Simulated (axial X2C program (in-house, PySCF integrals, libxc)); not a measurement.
Relativistic diatomic calculation for AtCu⁻

System: AtCu⁻, single determinant with Ω = 1/2. The distance is the PBE0 minimum at charge −1.
Method: expectation values, HF and Kohn-Sham, two-component X2C with atomic mean-field Coulomb and Gaunt terms, At dyall-acv3z, Cu dyall-acv3z (cores contracted) (axial X2C program (in-house, PySCF integrals, libxc)).

## Input file
```
{"zs": [85, 29], "q": -1, "bas": ["dyall-acv3z", "dyall-acv3z"], "r0": 2.59, "levels": ["PBE0", "HF", "LDA", "BP86", "r2SCAN"], "nst": 3}
```

The line is the task of a batch: nuclear charges, charge, bases, the levels to run, a first guess of the distance and further settings. This report covers the levels named above. The log is that of the reference distance.

Hardware: 1 thread of Arm Neoverse N1, 60 GiB of memory available, shared host.

The run was one of a batch that the task file lists, launched with:
```bash
python <driver script> task.json out
```

## Log
```
two-component X2C + atomic mean field  PBE0
basis functions 285  fitting functions 1557  grid points 5803
iter        total energy     max residual
   1     -24537.994690211     1.29e+01
   2     -24538.873239408     3.73e+00
   3     -24538.909568780     6.37e-01
   4     -24538.929444570     8.31e-01
   5     -24538.934351958     2.83e-01
   6     -24538.937095532     1.03e-01
   7     -24538.937243130     8.10e-02
   8     -24538.937387859     8.81e-03
   9     -24538.937389352     7.46e-03
  10     -24538.937393909     2.08e-03
  11     -24538.937394304     7.62e-04
  12     -24538.937394395     1.69e-04
  13     -24538.937394403     9.25e-05
  14     -24538.937394406     4.66e-05
  15     -24538.937394406     8.66e-06
converged
one-electron -34528.02483655  Coulomb 10004.57231712  exact exchange -120.33064753  xc functional -368.78685919  nuclear repulsion 497.11197596  atomic mean-field constant -23.47934420
```

## Expectation values by level of theory

```
                                             quantity    PBE0      HF      LDA     BP86  r2SCAN
effective field for an electron dipole moment (GV/cm)    25.6    17.6     24.9     25.6    30.9
           field gradient at the first nucleus (a.u.)    6.27    3.78     7.35     7.14    6.50
          field gradient at the second nucleus (a.u.)  −0.360  −0.809  −0.0626  −0.0483  −0.269
                           A∥/gI, first nucleus (MHz)    1190     775     1410     1300    1160
                          A∥/gI, second nucleus (MHz)    1710    1170     1820     1720    1760
```

Each column comes from one determinant, in a basis with contracted cores. The levels disagree widely: the field gradient at the second nucleus runs from −0.809 to −0.0483 a.u. They may not all have settled in the same state, and these values aren't reliable properties of the molecule.

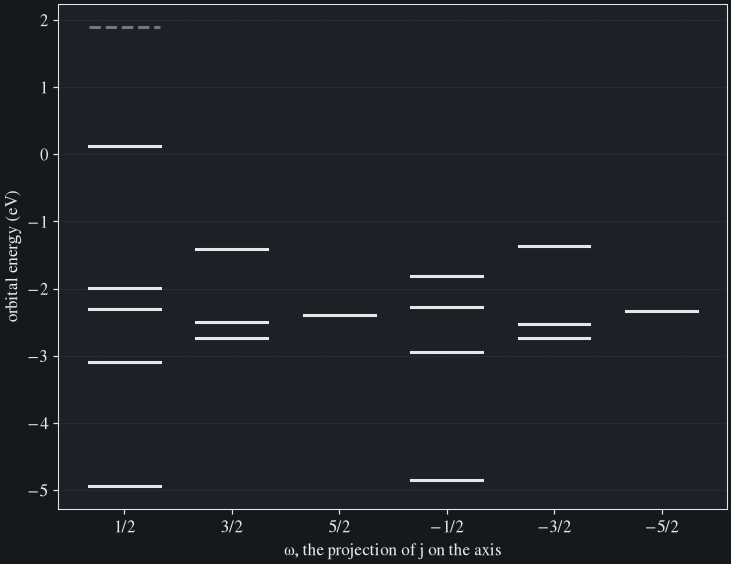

Figure 1. Orbital energies (PBE0) near the frontier at 2.62 Å, filled (solid) and empty (dashed). The highest filled spinor (1/2; 47 % Cu s, 25 % Cu p) lies at 0.12 eV, the lowest empty one (1/2; 91 % Cu p, 7 % Cu s) at 1.89 eV. A filled level above zero is held only by the finite basis .

## Results in brief

- outcome: converged; the levels of theory disagree widely; a filled level lies above zero
- wall time: 22 s
- peak memory: 0.74 GiB

## Notes

The highest filled level (PBE0, up to 0.12 eV) lies above zero. That is common for anions, where the functional's self-interaction leaves the outer electrons unbound; only the finite basis holds them, so such levels depend on it.
